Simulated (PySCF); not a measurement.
```xyz
5
charge 0, multiplicity 1
Ge   -0.8790    0.3126   -0.7344
F     0.0411   -1.1664   -0.7181
H    -1.7693    0.2505   -1.9813
H    -1.6914    0.3273    0.5660
H     0.1434    1.4535   -0.8003
```

Describe the molecule in this file.

It has 5 atoms: 1 fluorine, 1 germanium and 3 hydrogen (FGeH3). This geometry has C3v symmetry. Coordination: 1 Ge tetrahedral.

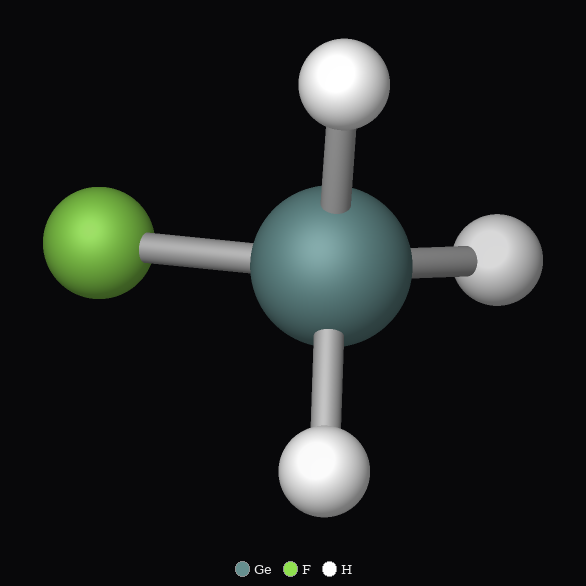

Simulated data, not a measurement (program: PySCF).
